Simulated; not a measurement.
**SbHCl (SMILES [Cl][SbH]): the energy, rung by rung**

SbHCl has 3 atoms, charge 0, and is taken as a doublet. As SMILES, `[Cl][SbH]`. The coordinates come from a PBE0-D4/def2-TZVP relaxation.

```xyz
3

Cl    1.4336    0.3559    0.8150
Sb   -0.6275    0.6308   -0.2723
H    -0.8170   -1.0515   -0.5560
```

Quantity: the energy change with the Sb2–H3 bond stretched from 1.717 to 2.575 Å, in eV. The values are calculated.

```csv
level,kind,program,value (eV),less FCI/STO-3G,CPU time (all runs)
U-revPBE/STO-3G,GGA,unnamed code,2.55,+0.19,5.6 s
UBLYP/STO-3G,GGA,unnamed code,2.53,+0.17,6.1 s
U-r2SCAN/STO-3G,meta-GGA,unnamed code,2.71,+0.35,18 s
U-r2SCAN0/STO-3G,hybrid meta-GGA,unnamed code,2.79,+0.43,29 s
UCAM-B3LYP/STO-3G,range-separated hybrid,unnamed code,2.93,+0.57,11 s
RPA@PBE/STO-3G,RPA,unnamed code,2.60,+0.24,7.4 s
UMP2/STO-3G,perturbation theory,unnamed code,2.66,+0.30,4 s
UCCSD/STO-3G,coupled cluster or CI,unnamed code,2.39,+0.03,4.2 s
FCI/STO-3G,exact in the basis,unnamed code,2.36,0.00,5 s
```

FCI/STO-3G is exact within its basis and frozen core, so for wave-function methods in that basis the difference is their error; functionals converge differently with the basis, so for them it is only a difference. All-electron rows without a relativistic Hamiltonian named are non-relativistic. The first shape isn't each level's own minimum. The values span 2.36 to 2.93 eV. Spin contamination of the reference (⟨S²⟩ at least 0.1 too high) touches UBLYP/STO-3G, U-r2SCAN/STO-3G, U-r2SCAN0/STO-3G, UCAM-B3LYP/STO-3G, UMP2/STO-3G, UCCSD/STO-3G. All rows use very small basis sets, so even the best lies far from the true value. In the correlated wave-function rows the outer d shell of Sb is correlated, in sets not made for it. Times are those of the runs behind each value, whatever else they computed, on shared processors: orders of magnitude only.

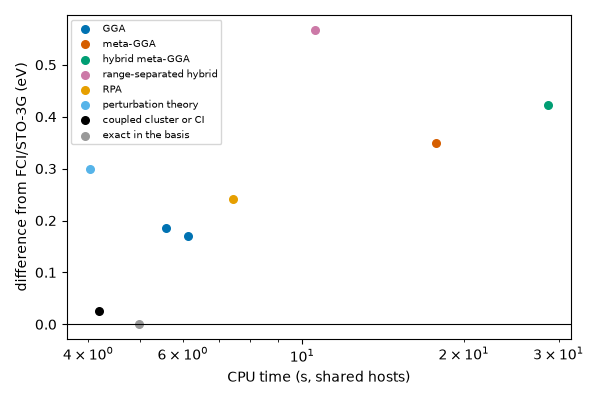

Difference from FCI/STO-3G against processor time, one point a level.

Hardware used for the timed runs behind this: one thread of Arm Neoverse V1. The hosts were shared with other jobs. The program was a development build.
